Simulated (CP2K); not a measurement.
# C4H10O (2-methyl-1-propanol) at Pade/SZV-MOLOPT-SR-GTH (core potential)

What is the energy change on altering one bond length of C4H10O (2-methyl-1-propanol) at Pade/SZV-MOLOPT-SR-GTH (core potential)? 

The calculation is run with CP2K 2026.2.

2 further runs of the same task are left out: 1 that didn't finish, 1 set aside as unsound or not needed.

## 1. The molecule

C4H10O has 15 atoms, charge 0, and is taken as a singlet. As SMILES, `CC(C)CO`. The shape is that of a PBE0-D4/def2-TZVP optimisation. This is one conformer, not always the lowest.

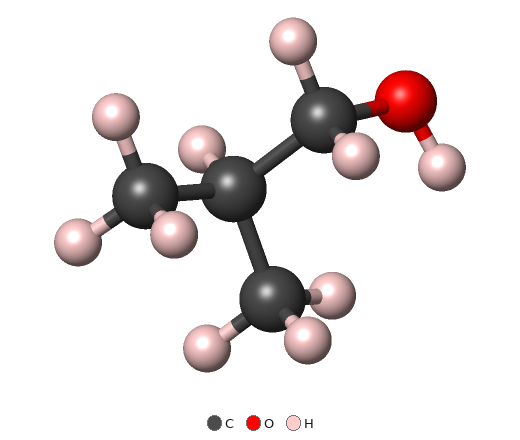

The structure, seen from a chosen angle (carbon dark grey, oxygen red, hydrogen pink).

## 2. The energy at Pade/SZV-MOLOPT-SR-GTH (core potential)

run.inp

```
&GLOBAL
  PROJECT run
  RUN_TYPE ENERGY
  PRINT_LEVEL MEDIUM
&END

&FORCE_EVAL
  METHOD Quickstep
  &DFT
    BASIS_SET_FILE_NAME BASIS_MOLOPT
    POTENTIAL_FILE_NAME GTH_POTENTIALS
    &QS
      METHOD GPW
      EPS_DEFAULT 1.0E-10
    &END
    &MGRID
      CUTOFF 400
      REL_CUTOFF 50
      NGRIDS 4
    &END
    &POISSON
      PERIODIC NONE
      POISSON_SOLVER MULTIPOLE
    &END
    &SCF
      SCF_GUESS ATOMIC
      EPS_SCF 1.0E-06
      MAX_SCF 150
      ADDED_MOS 3
      &DIAGONALIZATION
        ALGORITHM STANDARD
      &END
      &MIXING
        METHOD PULAY_MIXING
        ALPHA 0.4
        NBUFFER 8
      &END
    &END
    &XC
      &XC_FUNCTIONAL PADE
      &END
    &END
    &PRINT
      &MOMENTS
        PERIODIC F
        REFERENCE COM
        MAX_MOMENT 1
      &END
      &MO ON
        ENERGIES T
        OCCUPATION_NUMBERS T
        NDIGITS 6
        &EACH
          QS_SCF 0
        &END
        ADD_LAST NUMERIC
      &END
      &HIRSHFELD OFF
      &END
    &END
  &END
  &SUBSYS
    &CELL
      ABC 10.6 10.9 10.8
      PERIODIC NONE
    &END
    &COORD
      C     -0.894400    -0.093100     1.101200
      C      0.344700     0.123400     0.245900
      C      1.128800    -1.169000     0.078800
      C     -0.012300     0.687300    -1.122400
      O     -0.647600     1.946300    -1.078300
      H     -1.432100     0.840900     1.285900
      H     -0.631200    -0.507000     2.077500
      H     -1.582400    -0.796400     0.619200
      H      0.983900     0.863600     0.742600
      H      2.031500    -1.015500    -0.518300
      H      0.523400    -1.931600    -0.421700
      H      1.433000    -1.573600     1.046800
      H      0.899800     0.836400    -1.706300
      H     -0.629200    -0.045900    -1.666100
      H     -1.515900     1.834100    -0.684800
    &END
    &TOPOLOGY
      &CENTER_COORDINATES
      &END
    &END
    &KIND C
      BASIS_SET SZV-MOLOPT-SR-GTH-q4
      POTENTIAL GTH-PADE-q4
    &END
    &KIND O
      BASIS_SET SZV-MOLOPT-SR-GTH-q6
      POTENTIAL GTH-PADE-q6
    &END
    &KIND H
      BASIS_SET SZV-MOLOPT-SR-GTH-q1
      POTENTIAL GTH-PADE-q1
    &END
  &END
&END
```

Run with:

```console
OMP_NUM_THREADS=1 cp2k.psmp -i run.inp > run.out 2>&1
```

The log of the run, cut to the lines that bear on the results:

```text
CP2K| version string:                                       CP2K version 2026.2
[...]
 GLOBAL| Method name                                                        CP2K
[...]
 GLOBAL| Run type                                                         ENERGY
[...]
 DFT| Spin restricted Kohn-Sham (RKS) calculation                            RKS
 DFT| Multiplicity                                                             1
[...]
 DFT| Charge                                                                   0
[...]
 FUNCTIONAL| PADE:
 QS| Method:                                                                 GPW
[...]
 QS| Density cutoff [a.u.]:                                                200.0
[...]
 QS| Relative density cutoff [a.u.]:                                        25.0
[...]
                             - Atoms:                                         15
[...]
                             - Spherical basis functions:                     30
[...]
 Number of electrons:                                                         32
[...]
     1 NoMix/Diag. 0.40E+00    0.3     1.36195973       -42.6148516480 -4.26E+01
[...]
    15 Pulay/Diag. 0.40E+00    0.6     0.00000061       -44.4845331090  2.78E-06
  *** SCF run converged in    15 steps ***
[...]
  Overlap energy of the core charge distribution:               0.00000479258556
  Self energy of the core charge distribution:               -106.87267620629433
  Core Hamiltonian energy:                                     34.18991714056489
  Hartree energy:                                              42.19459494555884
  Exchange-correlation energy:                                -13.99637378144155
  Total energy:                                               -44.48453310902659
[...]
                     Mulliken Population Analysis
 #  Atom  Element  Kind  Atomic population                           Net charge
       1     C        1          4.349332                             -0.349332
       2     C        1          4.096571                             -0.096571
       3     C        1          4.346085                             -0.346085
       4     C        1          4.044848                             -0.044848
       5     O        2          6.597073                             -0.597073
       6     H        3          0.887468                              0.112532
       7     H        3          0.878738                              0.121262
       8     H        3          0.888146                              0.111854
       9     H        3          0.876478                              0.123522
      10     H        3          0.882326                              0.117674
      11     H        3          0.885909                              0.114091
      12     H        3          0.880552                              0.119448
[...]
  Dipole moment [Debye]
    X= -0.5941471E+00 Y= -0.2050899E+01 Z=  0.8702957E+00  Total=      2.3057779
 ENERGY| Total FORCE_EVAL ( QS ) energy [hartree]            -44.484533109026586
[...]
```

Wall time 10 s (1 thread of Arm Neoverse V2, shared host); peak memory 1.5 GiB.

## 3. The distorted shape at the same level

mol.inp

```
&GLOBAL
    PROJECT mol
    RUN_TYPE ENERGY
    PRINT_LEVEL MEDIUM
&END GLOBAL

&FORCE_EVAL
    METHOD QS
    &DFT
        BASIS_SET_FILE_NAME BASIS_MOLOPT
        POTENTIAL_FILE_NAME GTH_POTENTIALS
        ! Quickstep
        &QS
            METHOD GPW
            EPS_DEFAULT 1.0E-10
        &END QS
        &MGRID
            CUTOFF 400
            REL_CUTOFF 50
            NGRIDS 4
        &END MGRID
        &POISSON
            PERIODIC NONE
            POISSON_SOLVER MULTIPOLE
        &END POISSON
        ! self-consistent field
        &SCF
            SCF_GUESS ATOMIC
            EPS_SCF 1.0E-06
            MAX_SCF 40
            &OT
                MINIMIZER CG
                PRECONDITIONER FULL_SINGLE_INVERSE
            &END OT
            &OUTER_SCF
                EPS_SCF 1.0E-06
                MAX_SCF 10
            &END OUTER_SCF
        &END SCF
        ! functional
        &XC
            &XC_FUNCTIONAL PADE
            &END XC_FUNCTIONAL
        &END XC
        &PRINT
            &MOMENTS
                PERIODIC F
                REFERENCE COM
                MAX_MOMENT 1
            &END MOMENTS
            &MO_CUBES
                NLUMO 3
                NHOMO -1
                WRITE_CUBE F
            &END MO_CUBES
            &HIRSHFELD OFF
            &END HIRSHFELD
        &END PRINT
    &END DFT
    &SUBSYS
        &CELL
            ABC 10.6 10.9 10.8
            PERIODIC NONE
        &END CELL
        &COORD
            UNIT bohr
            C     -3.1396949    -1.8544979     0.9545914
            C     -0.7981353    -1.4453721    -0.6616914
            C      0.6835990    -3.8876542    -0.9774646
            C     -1.4727675    -0.3797556    -3.2474036
            O     -2.6733105     1.9994096    -3.1640667
            H     -4.1558007    -0.0894936     1.3036238
            H     -2.6423190    -2.6366555     2.7995310
            H     -4.4398265    -3.1835422     0.0437434
            H      1.8593015     1.6319675     1.4033106
            H      2.3894547    -3.5975812    -2.1058201
            H     -0.4604412    -5.3287593    -1.9232725
            H      1.2584537    -4.6522374     0.8517903
            H      0.2508517    -0.0979974    -4.3508147
            H     -2.6385396    -1.7653028    -4.2748477
            H     -4.3141597     1.7873823    -2.4204595
        &END COORD
        &TOPOLOGY
            &CENTER_COORDINATES
            &END CENTER_COORDINATES
        &END TOPOLOGY
        &KIND C
            BASIS_SET SZV-MOLOPT-SR-GTH-q4
            POTENTIAL GTH-PADE-q4
        &END KIND
        &KIND O
            BASIS_SET SZV-MOLOPT-SR-GTH-q6
            POTENTIAL GTH-PADE-q6
        &END KIND
        &KIND H
            BASIS_SET SZV-MOLOPT-SR-GTH-q1
            POTENTIAL GTH-PADE-q1
        &END KIND
    &END SUBSYS
&END FORCE_EVAL
```

Run with:

```console
OMP_NUM_THREADS=1 cp2k.psmp -i mol.inp -o mol.out
```

The log of the run, cut to the lines that bear on the results:

```text
CP2K| version string:                                       CP2K version 2026.2
[...]
 GLOBAL| Method name                                                        CP2K
[...]
 GLOBAL| Run type                                                         ENERGY
[...]
 DFT| Spin restricted Kohn-Sham (RKS) calculation                            RKS
 DFT| Multiplicity                                                             1
[...]
 DFT| Charge                                                                   0
[...]
 FUNCTIONAL| PADE:
 QS| Method:                                                                 GPW
[...]
 QS| Density cutoff [a.u.]:                                                200.0
[...]
 QS| Relative density cutoff [a.u.]:                                        25.0
[...]
                             - Atoms:                                         15
[...]
                             - Spherical basis functions:                     30
[...]
 Number of electrons:                                                         32
[...]
     1 OT CG       0.80E-01    0.4     0.19219031       -41.2335154341 -4.12E+01
[...]
    36 OT CG       0.81E-01    0.5     0.00000063       -44.2506491604 -2.12E-11
  *** SCF run converged in    36 steps ***
[...]
  Overlap energy of the core charge distribution:               0.00000430328434
  Self energy of the core charge distribution:               -106.87267620629433
  Core Hamiltonian energy:                                     34.16925686675258
  Hartree energy:                                              42.32305382155118
  Exchange-correlation energy:                                -13.87028794572825
  Total energy:                                               -44.25064916043448
[...]
  Dipole moment [Debye]
    X= -0.8774982E+00 Y= -0.2380240E+01 Z=  0.6497784E+00  Total=      2.6187321
[...]
 HOMO - LUMO gap [eV] :    2.496899
 ENERGY| Total FORCE_EVAL ( QS ) energy [hartree]            -44.250649160434477
[...]
```

Run time: 28 s. Hardware: 1 thread of Arm Neoverse V2, shared host; peak memory 0.84 GiB.

## 4. Results

At Pade/SZV-MOLOPT-SR-GTH (core potential):

```
                                                         quantity         value
                                        first shape: total energy  -44.48453 Eh
                                       first shape: dipole moment        2.31 D
                                         first shape: HOMO energy      -4.83 eV
                                         first shape: LUMO energy       6.28 eV
                                       first shape: HOMO–LUMO gap      11.12 eV
                                    distorted shape: total energy  -44.25065 Eh
                                   distorted shape: dipole moment        2.62 D
                                     distorted shape: HOMO energy      -3.41 eV
                                     distorted shape: LUMO energy      -0.91 eV
                                   distorted shape: HOMO–LUMO gap       2.50 eV
energy change with the C2–H9 bond stretched from 1.097 to 2.413 Å      6.364 eV
```

**Reading.** One bond (distorted shape) is far stretched, which a spin-restricted single reference describes badly; a broken-symmetry solution may lie lower. With the C2–H9 bond stretched from 1.097 to 2.413 Å the energy rises by 6.36 eV (614 kJ/mol). The first shape isn't relaxed at this level, so the change isn't measured from a minimum. A restricted reference can't describe the breaking bond well at this length. The minimal basis adds a large error of its own.
